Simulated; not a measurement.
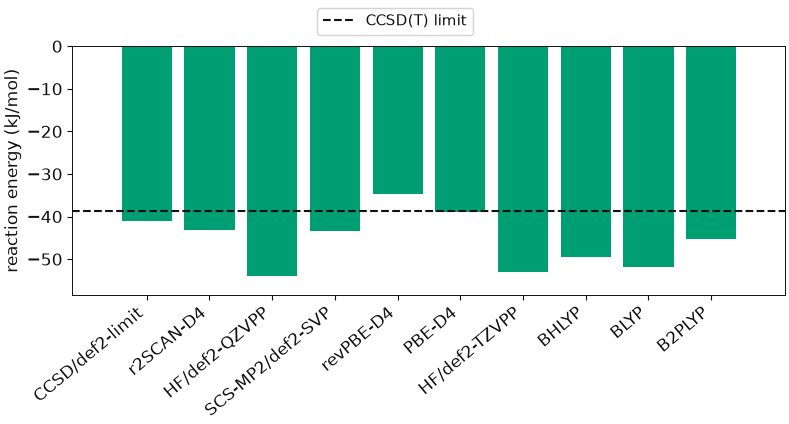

Electronic reaction energy of CH₈O₂Si₂ (CO[SiH2]O[SiH3]) + HF (F) → Si₂H₅OF (F[SiH2]O[SiH3]) + CH₄O (CO) (SMILES in brackets) at several levels (functionals in def2-TZVPP unless a basis is named), isolated molecules at PBE0-D4 triple-zeta geometries, minima by their frequencies, no zero-point or thermal terms. The line is frozen-core CCSD(T) at the basis limit (MP2 extrapolated from triple and quadruple zeta, plus CCSD(T) less MP2 in a smaller set). B2PLYP holds a correlation term that converges slowly with the basis, so part of the distance to the limit is basis error. No dispersion term is added to BHLYP, BLYP and B2PLYP. The distance of SCS-MP2/def2-SVP to the limit includes basis error.

### What do zero-point energy and temperature add?

Zero-point change 5.6 kJ/mol; at 298.15 K and 1 bar the CCSD(T) limit plus thermal terms gives an enthalpy of reaction of −36.0 and a free energy of −41.2 kJ/mol (harmonic PBE0-D4 modes, ideal gas).

### Which level comes closest to the line (CCSD(T) limit), and which misses most?

Closest PBE-D4 (−38.8 kJ/mol), against −38.6 kJ/mol; farthest HF/def2-QZVPP (−54.1 kJ/mol).

Known limits of this run: one conformer of each flexible molecule.
